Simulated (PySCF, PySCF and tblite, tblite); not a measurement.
# C6H12O2: conformers and averaged spectra, part 4 of 4

PySCF and tblite. Atoms count from 0. The steps go on from the part before.

### Step 22. Couplings, conformer 3: B3LYP/pcSseg-1+pcJ-1

The job: settings as JSON, then the geometry in Å.

```
{"job": {"xc": "B3LYP", "basis": {"default": "pcSseg-1", "H": "pcJ-1"}, "nuclei": ["H", "F", "P", "Si", "B"], "kind": "j"}, "charge": 0, "multiplicity": 1}
C      2.107823     0.739906    -0.602939
C      1.652631    -0.401812     0.298470
C      0.144516    -0.586432     0.456571
C     -0.582956    -0.908073    -0.845870
O     -1.961816    -1.069215    -0.615572
C     -2.512281     0.057624    -0.018195
O     -1.944631     0.351622     1.215232
C     -0.564581     0.602261     1.099332
H      3.206597     0.784634    -0.643834
H      1.757192     1.719670    -0.243195
H      1.750358     0.621322    -1.637608
H      2.088559    -0.264524     1.303507
H      2.076368    -1.349369    -0.077614
H     -0.027649    -1.446913     1.126367
H     -0.214441    -1.845686    -1.289485
H     -0.420336    -0.097792    -1.587121
H     -3.577521    -0.146855     0.150385
H     -2.399514     0.933983    -0.699799
H     -0.182131     0.796996     2.112875
H     -0.401338     1.519333     0.495456
```

Output:

```text
coarse grid: 16128 points
cycle   1  E = -386.0566155121  dE =  9.971e-01  |g| = 8.331e-01  |ddm| = 3.406e+00
cycle   2  E = -385.9231034041  dE =  1.335e-01  |g| = 1.204e+00  |ddm| = 1.662e+00
cycle   3  E = -386.1843360650  dE = -2.612e-01  |g| = 1.049e-01  |ddm| = 1.090e+00
cycle   4  E = -386.1859742329  dE = -1.638e-03  |g| = 4.796e-02  |ddm| = 1.075e-01
cycle   5  E = -386.1865282100  dE = -5.540e-04  |g| = 8.648e-03  |ddm| = 4.865e-02
cycle   6  E = -386.1865443564  dE = -1.615e-05  |g| = 1.354e-03  |ddm| = 8.536e-03
cycle   7  E = -386.1865447621  dE = -4.057e-07  |g| = 4.466e-04  |ddm| = 1.470e-03
final grid: 154128 points
cycle   8  E = -386.2740487466  dE = -6.914e-05  |g| = 8.256e-03  |ddm| = 3.564e-02
cycle   9  E = -386.2740354439  dE =  1.330e-05  |g| = 1.169e-02  |ddm| = 1.331e-02
cycle  10  E = -386.2740631613  dE = -2.772e-05  |g| = 1.110e-03  |ddm| = 8.280e-03
cycle  11  E = -386.2740634002  dE = -2.389e-07  |g| = 2.911e-04  |ddm| = 1.305e-03
cycle  12  E = -386.2740634167  dE = -1.656e-08  |g| = 7.209e-05  |ddm| = 3.016e-04
cycle  13  E = -386.2740634177  dE = -1.030e-09  |g| = 2.316e-05  |ddm| = 9.058e-05
cycle  14  E = -386.2740634178  dE = -9.084e-11  |g| = 7.244e-06  |ddm| = 2.112e-05
converged SCF energy = -386.2740634178

Indirect spin-spin couplings (Hz)
  i      j    bonds     total        FC       PSO       DSO        SD
  8 H    9 H    2    -15.046   -14.933     2.266    -2.379         -
  8 H   10 H    2    -15.058   -14.946     2.265    -2.378         -
  8 H   11 H    3      4.257     4.361     0.228    -0.332         -
  8 H   12 H    3      4.174     4.279     0.236    -0.341         -
  8 H   16 H    7     -0.181    -0.012     0.898    -1.067         -
  9 H   10 H    2    -13.601   -13.516     2.130    -2.215         -
  9 H   11 H    3      4.261     4.377     0.292    -0.408         -
  9 H   12 H    3     17.495    17.883     2.278    -2.667         -
  9 H   13 H    4     -0.817    -0.596     1.225    -1.445         -
  9 H   16 H    7     -0.153    -0.004     0.715    -0.864         -
  9 H   19 H    5      0.287    -0.210    -2.493     2.990         -
 10 H   11 H    3     17.487    17.876     2.277    -2.666         -
 10 H   12 H    3      4.353     4.468     0.282    -0.397         -
 10 H   13 H    4     -0.815    -0.594     1.218    -1.438         -
 10 H   15 H    5      0.287    -0.210    -2.490     2.987         -
 10 H   16 H    7     -0.153    -0.004     0.717    -0.866         -
 11 H   12 H    2    -16.400   -16.403     1.764    -1.761         -
 11 H   13 H    3      4.342     4.308    -0.214     0.249         -
 11 H   14 H    4     -0.599    -0.422     1.114    -1.290         -
 11 H   15 H    4     -0.830    -0.621     1.246    -1.455         -
 11 H   16 H    6     -0.234    -0.034     1.032    -1.231         -
 11 H   17 H    6     -0.175    -0.013     0.833    -0.994         -
 11 H   19 H    4     -0.306    -0.232     0.193    -0.267         -
 12 H   13 H    3      4.479     4.441    -0.231     0.269         -
 12 H   15 H    4     -0.306    -0.229     0.208    -0.285         -
 12 H   16 H    6     -0.233    -0.034     1.031    -1.231         -
 12 H   17 H    6     -0.175    -0.013     0.836    -0.999         -
 12 H   18 H    4     -0.595    -0.420     1.107    -1.282         -
 12 H   19 H    4     -0.830    -0.622     1.250    -1.459         -
 13 H   14 H    3      4.737     4.695    -0.194     0.236         -
 13 H   15 H    3     11.960    12.324     2.087    -2.451         -
 13 H   17 H    5     -0.383    -0.073     1.387    -1.697         -
 13 H   18 H    3      4.731     4.690    -0.192     0.233         -
 13 H   19 H    3     11.979    12.343     2.087    -2.451         -
 14 H   15 H    2    -12.421   -12.385     1.441    -1.477         -
 14 H   16 H    4      0.325     0.625     1.739    -2.040         -
 14 H   17 H    4     -0.816    -0.512     1.428    -1.732         -
 14 H   18 H    4      2.241     2.496     1.559    -1.814         -
 14 H   19 H    4     -0.693    -0.440     1.301    -1.553         -
 15 H   16 H    4     -0.936    -0.616     1.443    -1.763         -
 15 H   17 H    4      0.240    -0.049    -1.741     2.030         -
 15 H   18 H    4     -0.692    -0.439     1.300    -1.553         -
 16 H   17 H    2     -7.953    -7.857     1.675    -1.772         -
 16 H   18 H    4      0.330     0.630     1.740    -2.040         -
 16 H   19 H    4     -0.934    -0.614     1.443    -1.763         -
 17 H   18 H    4     -0.814    -0.511     1.427    -1.731         -
 17 H   19 H    4      0.238    -0.051    -1.743     2.033         -
 18 H   19 H    2    -12.417   -12.381     1.443    -1.479         -
```

Wall time 52 s (1 thread of Arm Neoverse V2, shared host); peak memory 1.2 GiB.

In short: HOMO -7.23 eV, LUMO 0.96 eV; dipole 2.12 D.

### Step 23. Couplings, conformer 4: B3LYP/pcSseg-1+pcJ-1

The job: settings as JSON, then the geometry in Å.

```
{"job": {"xc": "B3LYP", "basis": {"default": "pcSseg-1", "H": "pcJ-1"}, "nuclei": ["H", "F", "P", "Si", "B"], "kind": "j"}, "charge": 0, "multiplicity": 1}
C     -1.609342     1.002741     0.815713
C     -1.636738    -0.088767    -0.245578
C     -0.285469    -0.671544    -0.673783
C      0.484568    -1.354188     0.458688
O      1.109320    -0.418764     1.307705
C      1.945787     0.432587     0.597171
O      1.269010     1.177714    -0.360083
C      0.655826     0.347448    -1.319250
H     -2.631594     1.343535     1.041654
H     -1.021022     1.870341     0.485140
H     -1.150694     0.644703     1.748455
H     -2.138647     0.295593    -1.151725
H     -2.266243    -0.925050     0.107199
H     -0.493946    -1.444759    -1.434579
H      1.252066    -2.031459     0.027414
H     -0.182527    -1.963067     1.087159
H      2.752922    -0.161473     0.105512
H      2.387015     1.137348     1.314453
H      1.438200    -0.188103    -1.897987
H      0.116361     1.005843    -2.016316
```

Output:

```text
coarse grid: 16128 points
cycle   1  E = -386.0522690145  dE =  9.911e-01  |g| = 8.461e-01  |ddm| = 3.398e+00
cycle   2  E = -385.8860251363  dE =  1.662e-01  |g| = 1.273e+00  |ddm| = 1.772e+00
cycle   3  E = -386.1852786544  dE = -2.993e-01  |g| = 1.015e-01  |ddm| = 1.221e+00
cycle   4  E = -386.1869220952  dE = -1.643e-03  |g| = 4.063e-02  |ddm| = 1.066e-01
cycle   5  E = -386.1872945512  dE = -3.725e-04  |g| = 1.216e-02  |ddm| = 4.315e-02
cycle   6  E = -386.1873265792  dE = -3.203e-05  |g| = 1.735e-03  |ddm| = 1.163e-02
cycle   7  E = -386.1873272287  dE = -6.495e-07  |g| = 4.796e-04  |ddm| = 1.752e-03
final grid: 154128 points
cycle   8  E = -386.2742181035  dE = -6.726e-05  |g| = 8.293e-03  |ddm| = 3.626e-02
cycle   9  E = -386.2742040725  dE =  1.403e-05  |g| = 1.186e-02  |ddm| = 1.332e-02
cycle  10  E = -386.2742325252  dE = -2.845e-05  |g| = 8.806e-04  |ddm| = 8.110e-03
cycle  11  E = -386.2742326585  dE = -1.332e-07  |g| = 3.336e-04  |ddm| = 1.040e-03
cycle  12  E = -386.2742326816  dE = -2.314e-08  |g| = 6.233e-05  |ddm| = 3.449e-04
cycle  13  E = -386.2742326823  dE = -7.212e-10  |g| = 1.896e-05  |ddm| = 6.488e-05
converged SCF energy = -386.2742326823

Indirect spin-spin couplings (Hz)
  i      j    bonds     total        FC       PSO       DSO        SD
  8 H    9 H    2    -13.605   -13.519     2.181    -2.267         -
  8 H   10 H    2    -13.621   -13.536     2.180    -2.265         -
  8 H   11 H    3      4.168     4.258     0.180    -0.271         -
  8 H   12 H    3      4.145     4.236     0.183    -0.274         -
  8 H   13 H    4      0.593     0.778     1.324    -1.509         -
  9 H   10 H    2    -15.355   -15.353     1.746    -1.748         -
  9 H   11 H    3      4.406     4.487     0.155    -0.236         -
  9 H   12 H    3     17.274    17.646     2.175    -2.547         -
  9 H   13 H    4     -0.771    -0.536     1.240    -1.475         -
  9 H   16 H    7     -0.269    -0.067     0.986    -1.189         -
  9 H   18 H    5     -0.235    -0.034     0.998    -1.200         -
  9 H   19 H    5      0.172     0.010    -1.124     1.285         -
 10 H   11 H    3     17.280    17.651     2.174    -2.546         -
 10 H   12 H    3      4.440     4.521     0.154    -0.234         -
 10 H   13 H    4     -0.767    -0.533     1.232    -1.466         -
 10 H   14 H    5     -0.236    -0.035     0.996    -1.196         -
 10 H   15 H    5      0.177     0.007    -1.163     1.333         -
 10 H   16 H    7     -0.270    -0.067     0.988    -1.190         -
 11 H   12 H    2    -15.325   -15.344     1.713    -1.694         -
 11 H   13 H    3      4.121     4.094    -0.209     0.237         -
 11 H   14 H    4      1.852     2.051     1.347    -1.546         -
 11 H   16 H    6     -0.225    -0.008     1.102    -1.319         -
 11 H   17 H    6     -0.254    -0.027     1.070    -1.297         -
 11 H   18 H    4     -0.154     0.016     0.843    -1.013         -
 12 H   13 H    3      4.290     4.259    -0.229     0.260         -
 12 H   14 H    4     -0.172    -0.003     0.842    -1.011         -
 12 H   16 H    6     -0.225    -0.009     1.104    -1.320         -
 12 H   17 H    6     -0.254    -0.027     1.075    -1.302         -
 12 H   18 H    4      1.851     2.050     1.343    -1.542         -
 13 H   14 H    3      4.373     4.234    -0.559     0.698         -
 13 H   15 H    3      0.948     1.007     0.351    -0.410         -
 13 H   16 H    5     -0.153     0.002     0.600    -0.754         -
 13 H   17 H    5      0.687     1.026     1.621    -1.960         -
 13 H   18 H    3      4.371     4.232    -0.560     0.699         -
 13 H   19 H    3      0.958     1.017     0.348    -0.407         -
 14 H   15 H    2    -13.039   -12.968     1.524    -1.596         -
 14 H   16 H    4      0.341     0.069    -1.672     1.943         -
 14 H   17 H    4     -0.937    -0.614     1.461    -1.784         -
 14 H   19 H    4     -0.621    -0.372     1.316    -1.565         -
 15 H   16 H    4     -0.813    -0.511     1.422    -1.724         -
 15 H   17 H    4      0.360     0.658     1.727    -2.025         -
 15 H   18 H    4     -0.619    -0.370     1.316    -1.565         -
 15 H   19 H    4      2.411     2.677     1.565    -1.830         -
 16 H   17 H    2     -7.833    -7.739     1.643    -1.737         -
 16 H   18 H    4      0.339     0.067    -1.678     1.951         -
 16 H   19 H    4     -0.811    -0.509     1.422    -1.724         -
 17 H   18 H    4     -0.933    -0.610     1.461    -1.784         -
 17 H   19 H    4      0.369     0.667     1.728    -2.027         -
 18 H   19 H    2    -13.016   -12.944     1.527    -1.599         -
```

Wall time 52 s (1 thread of Arm Neoverse V2, shared host); peak memory 1.1 GiB.

This run: HOMO -7.25 eV, LUMO 0.87 eV; dipole 1.94 D.

### Step 24. The ensemble: properties at PBE0/pcSseg-1

The job: settings as JSON, then the geometry in Å.

```
{"job": {"study": "conf", "smiles": "CCC1COCOC1", "search": {"seed": 7143, "n_embed": 90, "ff_keep": 18, "window": 4.0, "nmax": 5, "temps": [200, 250, 298.15, 350, 400], "t_ref": 298.15, "order": 0.001, "geom": true}, "level": {"nmr": {"xc": "PBE0", "basis": "pcSseg-1"}, "sp": {"xc": "PBE0", "basis": "def2-TZVP"}, "j": {"xc": "B3LYP", "basis": {"default": "pcSseg-1", "H": "pcJ-1"}, "nuclei": ["H", "F", "P", "Si", "B"], "top": 4}}, "kind": "conf"}, "charge": 0, "multiplicity": 1}
C     -2.577638     0.332352     0.444773
C     -1.458164    -0.423432    -0.256922
C     -0.067594    -0.162638     0.308502
C      0.389247     1.285387     0.146960
O      1.717556     1.448209     0.580027
C      2.582032     0.592047    -0.089955
O      2.275561    -0.747966     0.109648
C      0.982723    -1.052040    -0.351067
H     -2.589417     0.112696     1.524541
H     -3.560616     0.052703     0.037547
H     -2.477172     1.422683     0.330438
H     -1.461544    -0.177538    -1.334811
H     -1.659018    -1.507353    -0.198809
H     -0.059300    -0.390544     1.389310
H     -0.225066     1.978589     0.738530
H      0.296646     1.579610    -0.922188
H      3.590815     0.762948     0.308838
H      2.563273     0.821173    -1.182384
H      0.800347    -2.114527    -0.131371
H      0.932181    -0.923439    -1.454643
```

Output:

```text
conformer  sym    E(xTB)   E(DFT)   G(298.15 K)  weight  dipole/D
    1     C1      0.000    0.000    0.000   0.7646    1.993
    2     C1      0.483    0.711    0.789   0.2017    1.733
    3     Cs      0.983    1.380    1.942   0.0289    2.032
    4     Cs      1.382    2.170    3.019   0.0047    1.836
    5     C1      3.921    5.320    5.101   0.0001    1.167

mean shielding (ppm) by class
class atoms           200 K      250 K   298.15 K      350 K      400 K
  0 C  0            171.765    171.749    171.745    171.746     171.75
  1 C  1            160.286    160.259    160.228     160.19     160.15
  2 C  2            147.433    147.353    147.302    147.266    147.245
  3 C  3,7          111.567    111.696      111.8    111.891    111.964
  4 O  4,6          261.091    261.597    261.983    262.315    262.578
  5 C  5             89.195     89.168      89.15     89.138     89.131
  6 H  8,9,10        30.362     30.359     30.356     30.353     30.351
  7 H  11,12         30.384     30.336     30.298     30.265      30.24
  8 H  13            29.909     29.954     29.986     30.012     30.031
  9 H  14,18         27.351     27.372     27.388     27.401     27.412
 10 H  15,19         28.269     28.221     28.183      28.15     28.125
 11 H  16            26.393     26.414      26.43     26.444     26.454
 12 H  17            26.898      26.87     26.849     26.831     26.817
```

The search (ETKDG and KDG, MMFF94s, GFN2-xTB) embedded 90 structures, kept 10 distinct ones after the force field and 10 after xTB; 5 were carried on (window 4.0 kcal/mol at the search's own energies). Energies: PBE0/def2-TZVP with D3(BJ).

Conformer by conformer (298 K):

```csv
no.,group,mirror pair,ΔE xTB,ΔE DFT,ΔG,weight (%),μ (D),C0–C1–C2–C3 (°),"A, B, C (GHz)"
1,C1,yes,0.00,0.00,0.00,76.5,1.99,-64,"4.26, 1.37, 1.11"
2,C1,yes,0.48,0.71,0.79,20.2,1.73,-174,"3.54, 1.59, 1.35"
3,Cs,no,0.98,1.38,1.94,2.9,2.03,62,"3.87, 1.45, 1.23"
4,Cs,no,1.38,2.17,3.02,0.5,1.84,62,"2.89, 1.86, 1.76"
5,C1,yes,3.92,5.32,5.10,0.0,1.17,-60,"4.05, 1.44, 1.21"
```

Energies in kcal/mol. ΔG holds xTB vibrations and rotation, symmetry numbers and mirror pairs.

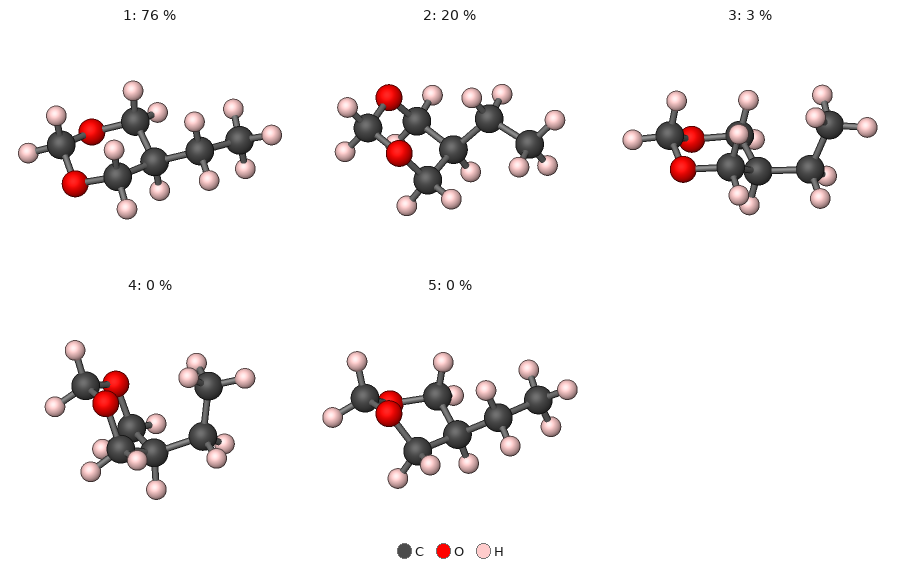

The conformers with their weights.

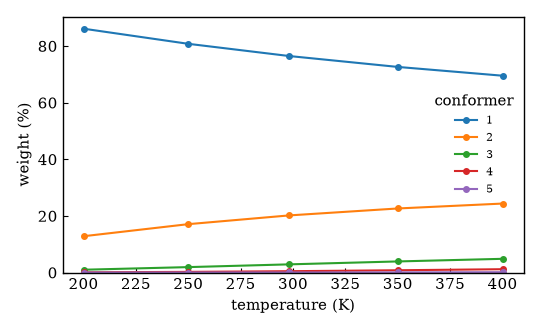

Weights against temperature.

How the weights hang on the way they are made:

```csv
scheme,1,2,3,4,5,mean μ (D)
DFT free energy,76,20,3,0,0,1.94
"DFT energy, symmetry counted",73,22,4,1,0,1.94
DFT energy alone,70,21,7,2,0,1.94
"xTB energy, symmetry counted",63,28,6,3,0,1.92
xTB free energy,67,26,5,2,0,1.92
lowest conformer only,100,0,0,0,0,1.99
equal weights,20,20,20,20,20,1.75
conformers found from three starts alone,100,0,0,0,0,1.99
```

Shifts against references run at the same level (17O H2O 334.6, 1H TMS 31.27, 13C TMS 184.4 ppm of shielding), by class of atoms, at 298 K:

```csv
atoms,environment,no. 1,no. 2,no. 3,average
C5,sp3 carbon bearing two oxygens,95.1,95.9,94.6,95.3
"C3, C7",sp3 CH2 bonded to O,73.2,70.7,70.7,72.6
C2,sp3 CH in a ring,36.7,39.0,35.0,37.1
C1,sp3 CH2,24.1,24.4,23.9,24.2
C0,methyl carbon,12.5,13.5,9.4,12.7
H16,hydrogen on an sp3 carbon bearing two oxygens,4.93,4.47,4.87,4.84
H17,hydrogen on an sp3 carbon bearing two oxygens,4.29,4.92,4.28,4.42
"H14, H18",hydrogen on an sp3 CH2 bonded to O,3.97,3.54,3.78,3.88
"H15, H19",hydrogen on an sp3 CH2 bonded to O,2.87,3.85,3.39,3.08
H13,hydrogen on an sp3 CH in a ring,1.49,0.43,1.74,1.28
"H11, H12",hydrogen on an sp3 CH2,0.75,1.74,1.27,0.97
"H8, H9, H10",hydrogen on a methyl carbon,0.89,0.99,0.75,0.91
"O4, O6",ether oxygen,74.9,64.1,70.6,72.6
```

Couplings (Hz, B3LYP/pcSseg-1+pcJ-1; one pair named for each class, the eight largest averages at most for each number of bonds), from conformers that hold 100 % of the weight:

```csv
pair,bonds,no. 1,no. 2,no. 3,average
H11–H12,2,-15.3,-15.6,-16.4,-15.4
H8–H9,2,-14.4,-14.3,-14.6,-14.3
H14–H15,2,-12.6,-12.8,-12.4,-12.6
H16–H17,2,-7.8,-7.8,-8.0,-7.8
H13–H15,3,11.3,1.5,12.0,9.3
H8–H11,3,8.4,8.4,8.7,8.4
H11–H13,3,8.1,8.2,4.4,8.0
H13–H14,3,5.0,3.1,4.7,4.6
H14–H18,4,2.2,0.0,2.2,1.7
H15–H16,4,-0.9,-0.8,-0.9,-0.9
H14–H17,4,-0.8,-0.9,-0.8,-0.8
H14–H19,4,-0.7,-0.5,-0.7,-0.7
H15–H19,4,0.0,2.7,0.0,0.6
```

Effective distances for nuclear Overhauser effects, ⟨r⁻⁶⟩^(−1/6) as a mean over all pairs of two classes, so longer than the nearest pair where a class holds remote atoms (Å): H16···H17 1.81; H14···H15 2.00; H13···H14 2.45; H15···H17 2.49; H8···H11 2.63; H11···H13 2.69; H11···H15 2.75; H13···H15 2.90.

### Step 25. Summary of results

What follows sums up all 4 parts.

| quantity | value |
| --- | --- |
| conformers | 5; the first in weight is no. 1 (C1), 76 % at 298 K |
| root-mean-square dipole | 1.94 D |
| averaged 13C shifts (PBE0/pcSseg-1) | 95.3, 72.6, 37.1, 24.2, 12.7 ppm |
| averaged 1H shifts (PBE0/pcSseg-1) | 4.84, 4.42, 3.88, 3.08, 1.28, 0.97, 0.91 ppm |

Conformer 1 leads with 76 % at 298 K, and its share goes from 86 % at 200 K to 70 % at 400 K. Among conformers over 5 %, H13 differs by 1.06 ppm, while the average moves by 0.12 ppm from 200 to 400 K. Among vicinal couplings, H13–H15 differs most between the conformers listed (11.3 for no. 1, 1.5 for no. 2, 12.0 for no. 3; average 9.3 Hz).
